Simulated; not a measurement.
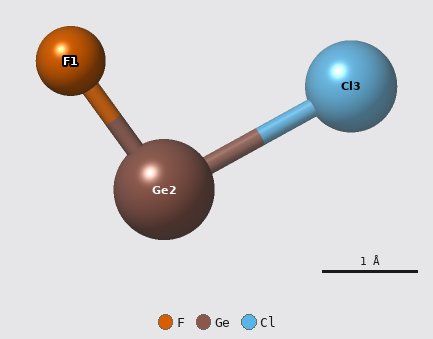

*The structure as given in the input (ball-and-stick view, seen at a tilt; atoms are numbered from 1 in the order of the input). Sticks mark near contacts.*

Bond lengths as drawn: Cl–Ge 2.29 Å and F–Ge 1.69 Å.

# GeClF (charge +1): single-point calculation

System: GeClF, charge +1, multiplicity 2.
Method: HF/3-21G, UHF.

The geometry was optimised with HF/3-21G.

## Input
```yaml
crystal:
  periodic: [false, false, false]
  atoms:
    - symbol: F
      position_ang: [0.090876, 1.409007, 0.194608]
    - symbol: Ge
      position_ang: [-0.775038, 0.093482, -0.410962]
    - symbol: Cl
      position_ang: [0.673362, -1.567289, 0.203254]
basis:
  gaussian:
    orbitals: 3-21G.json
total_charge: 1
magnetization:
  spin_polarized: true
  initial_magnetization: 1
hamiltonian:
  xc: hf
```

Machine: 1 thread of Arm Neoverse V2, 112 GiB of memory available, shared host.

Command:
```bash
dft run job.yaml --threads 1 --pin off --max-ram 3480MiB --events-out events.jsonl --progress --plain --runs-dir runs
```

## The program's output
```
Functional definition: HF
  name "HF"
  exchange = exact_x
  correlation = 0
433 factors; integrals over basis functions are off by at most 3.0e-4 eV
mean field evaluation 1: about -71322.4976 eV, gradient 3.8e1 eV
mean field evaluation 2: about -71322.5424 eV, gradient 3.8e1 eV
mean field evaluation 4: about -71328.5361 eV, gradient 2.8e0 eV
mean field evaluation 8: about -71328.7073 eV, gradient 4.7e-1 eV
mean field evaluation 16: about -71328.7340 eV, gradient 1.3e-4 eV
mean field evaluation 32: about -71328.6389 eV, gradient 3.3e-1 eV
mean field evaluation 64: about -71328.0638 eV, gradient 7.3e-1 eV
mean field evaluation 96: about -71328.3520 eV, gradient 8.3e-1 eV
mean field evaluation 128: about -71325.4736 eV, gradient 1.1e0 eV
mean field evaluation 160: about -71328.7112 eV, gradient 7.3e-1 eV
mean field evaluation 192: about -71328.1670 eV, gradient 5.2e0 eV
mean field -71328.73401810 eV, -2621.2826268128 hartree, gradient 2.4e-5 eV, S^2 0.804871; 4 other end points of the search recorded, 0 dependent functions left out
reference -71328.73401810 eV, -2621.2826268128 hartree; 29, 28 occupied and 16, 17 virtual orbitals, 433 factors
Total energy: -71328.73401810 eV, -2621.2826268128 hartree
```

## Summary

| quantity | value |
| --- | --- |
| outcome | converged |
| total energy | −2621.282627 hartree |
| basis functions | 45 |
| ⟨S²⟩ | 0.805 |
| SCF solution under orbital rotations | stable |
| wall time | 2 s |
| peak memory | 0.1 GiB |
